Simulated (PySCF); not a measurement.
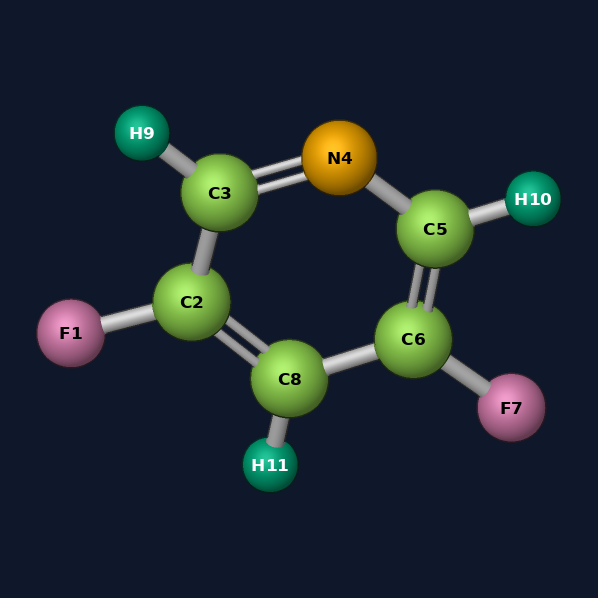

The questions are on isotropic NMR shieldings of the H atoms. The geometry was computed by an optimisation with PBE0-D3(BJ)/def2-SVP. No frequency run is at hand to confirm it as a minimum. Method: GIAO PBE0/pcSseg-1 NMR shielding, non-relativistic, gas phase (PySCF 2.14.0).

List the isotropic NMR shieldings of the H atoms.

```tsv
atom	σ (ppm)
H9	22.73
H10	22.72
H11	24.17
```

The PBE0/pcSseg-1 NMR shielding run behind this (11 atoms in its input) needed 11 s on one thread (processor not recorded).
